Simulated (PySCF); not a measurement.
**Run report: H$_{3}$F$_{3}$, interaction-energy calculation**

- system: H$_{3}$F$_{3}$, SMILES F.F.F
- method: wB97M-D3(BJ)/def2-TZVPD interaction energy, counterpoise and uncorrected, gas phase (PySCF 2.14.0)

The geometry comes from this level: PBE0-D3(BJ)/def2-SVPD.

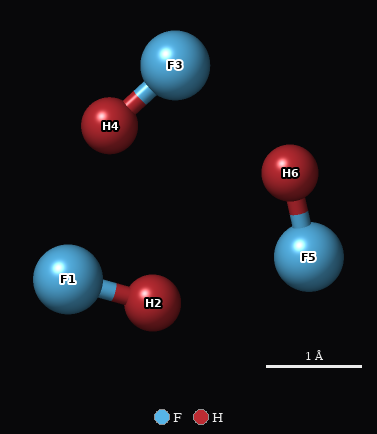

Figure 1. The structure (ball-and-stick view, seen at a tilt; atoms are numbered from 1 in the order of the input). Bond lengths as drawn: F–H 0.94 Å.

### Key numbers

- outcome: converged
- total energy: −301.541459 hartree
- interaction energy, counterpoise-corrected: −15.91 kcal/mol
- HOMO: −15.07 eV
- LUMO: 1.65 eV
- dipole moment: 0.00 D
- hardware: 1 CPU thread, shared host
- wall time: 31 s
- peak memory: 0.52 GiB

### Input
```
{"job": {"kind": "inter", "xc": "wB97M-D3(BJ)", "basis": "def2-TZVPD", "pairs": true}, "charge": 0, "multiplicity": 1, "parts": [{"atoms": "0-1", "charge": 0, "multiplicity": 1}, {"atoms": "2-3", "charge": 0, "multiplicity": 1}, {"atoms": "4-5", "charge": 0, "multiplicity": 1}]}
F     -0.086181    -0.216496     0.445464
H     -0.883274     0.275428     0.546276
F     -0.828552    -1.142481     2.713583
H     -0.296412    -1.024842     1.945128
F     -2.256728     0.614923     1.519643
H     -1.992245     0.004648     2.186432
```

The first line tells a small driver script what to run in PySCF; the rest is the geometry in Å.

Command:
```bash
OMP_NUM_THREADS=1 python <driver script> task.json out
```

### What the program printed
```
part 1, own basis, geometry of the cluster
coarse grid: 7776 points
cycle   1  E = -100.4673938222  dE = -1.108e-01  |g| = 4.672e-01  |ddm| = 6.130e-01
cycle   2  E = -100.4701835178  dE = -2.790e-03  |g| = 5.166e-01  |ddm| = 3.863e-01
cycle   3  E = -100.5049689741  dE = -3.479e-02  |g| = 2.601e-02  |ddm| = 1.717e-01
cycle   4  E = -100.5050467932  dE = -7.782e-05  |g| = 5.264e-03  |ddm| = 1.073e-02
cycle   5  E = -100.5050518535  dE = -5.060e-06  |g| = 4.618e-04  |ddm| = 3.854e-03
final grid: 16976 points
cycle   6  E = -100.5050395048  dE = -7.666e-08  |g| = 1.130e-04  |ddm| = 8.923e-04
cycle   7  E = -100.5050395093  dE = -4.454e-09  |g| = 7.971e-05  |ddm| = 2.346e-04
cycle   8  E = -100.5050395102  dE = -8.668e-10  |g| = 2.637e-05  |ddm| = 4.090e-05
converged SCF energy = -100.5050395102

part 2, own basis, geometry of the cluster
coarse grid: 7776 points
cycle   1  E = -100.4673858657  dE = -1.108e-01  |g| = 4.672e-01  |ddm| = 6.130e-01
cycle   2  E = -100.4701751846  dE = -2.789e-03  |g| = 5.166e-01  |ddm| = 3.863e-01
[... 59 cycles left out ...]
cycle   7  E = -201.0157242126  dE = -2.899e-09  |g| = 1.780e-05  |ddm| = 8.894e-05
cycle   8  E = -201.0157242127  dE = -8.473e-11  |g| = 2.292e-06  |ddm| = 2.873e-05
converged SCF energy = -201.0157242127

parts 2 and 3 in the basis of the cluster
final grid: 50928 points
cycle   1  E = -201.0152942908  dE = -6.733e-03  |g| = 3.160e-02  |ddm| = 2.075e-01
cycle   2  E = -201.0156615048  dE = -3.672e-04  |g| = 1.605e-02  |ddm| = 4.131e-02
cycle   3  E = -201.0157049126  dE = -4.341e-05  |g| = 8.309e-03  |ddm| = 1.084e-02
cycle   4  E = -201.0157189311  dE = -1.402e-05  |g| = 1.297e-03  |ddm| = 6.294e-03
cycle   5  E = -201.0157195083  dE = -5.772e-07  |g| = 1.919e-04  |ddm| = 1.529e-03
cycle   6  E = -201.0157195258  dE = -1.743e-08  |g| = 1.393e-04  |ddm| = 3.578e-04
cycle   7  E = -201.0157195287  dE = -2.919e-09  |g| = 1.778e-05  |ddm| = 8.924e-05
cycle   8  E = -201.0157195288  dE = -8.453e-11  |g| = 2.292e-06  |ddm| = 2.875e-05
converged SCF energy = -201.0157195288

Interaction energy (kcal/mol)
  counterpoise      -15.905
  uncorrected       -16.070
  dispersion part    -1.474
  deformation         0.659
  binding           -15.246

Decomposition of the uncorrected value (kcal/mol)
  electrostatic     -29.595
  Pauli              32.296
  orbital           -17.297
  dispersion         -1.474

Charge of each part in the cluster: 0.000 -0.000 0.000

Pairs (kcal/mol): 1-2 -3.917, 1-3 -3.919, 2-3 -3.915
  two-body sum -11.750, many-body rest -4.155
```

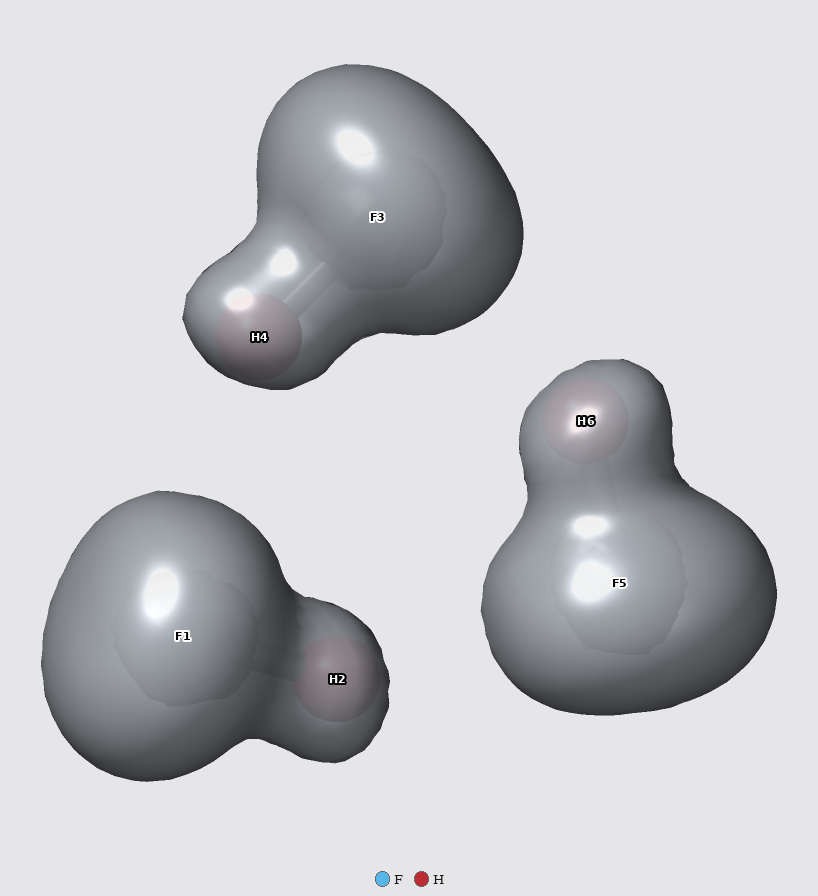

Figure 2. Isosurface of the ELF at 0.75 (grey), seen at a tilt. Core shells and regions of very low density are left out. Values along the shortest contacts: F1···H4 (1.72 Å): the ELF is only about 0.10 between them (by its geometry a hydrogen bond between the two molecules, with no shared pair). F–H (0.94 Å): the ELF climbs to about 1 towards the hydrogen, as it does in any bond to H; a covalent bond by its length.

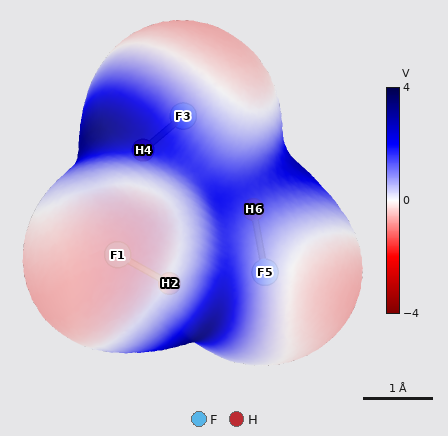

Figure 3. The electrostatic potential painted on the density surface at 0.004 e/bohr³, seen at a tilt; red is negative and blue positive.

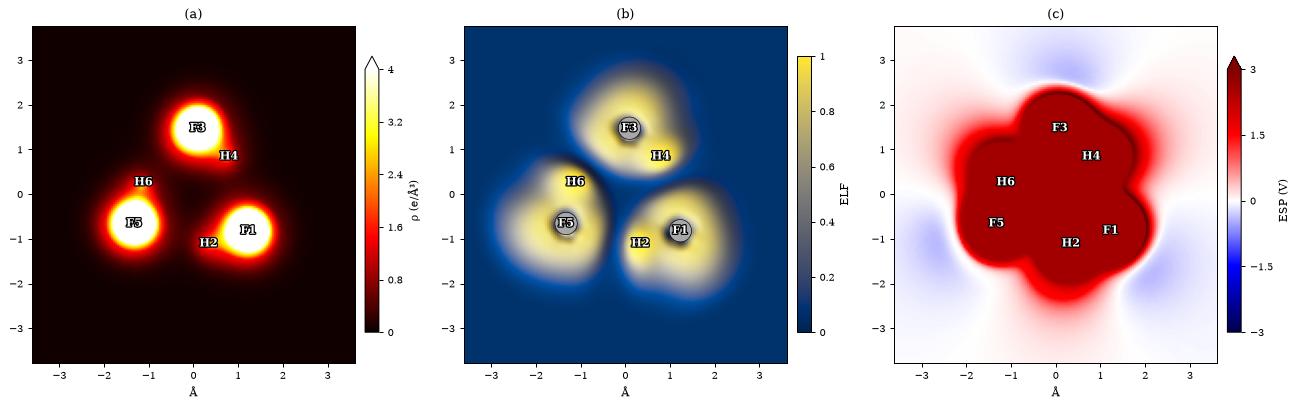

Figure 4. (a) total electron density; (b) ELF; (c) electrostatic potential on the molecular plane. Grey discs, where drawn, cover atomic cores. The section cuts through F and H sites. F1···H4 (1.72 Å): ρ at the midpoint is about 0.54 e/Å³, with its minimum of 0.25 e/Å³ about 1.1 Å from F; the ELF is only about 0.10 between them; by its geometry a hydrogen bond between the two molecules, with no shared pair. F–H (0.94 Å): ρ is about 4.6 e/Å³ halfway, with its minimum of 2.2 e/Å³ about 0.8 Å from F; the ELF climbs to about 1 towards the hydrogen (a covalent bond by its length).

Hardware used: one thread of Arm Neoverse V1. The machine was shared with other jobs.
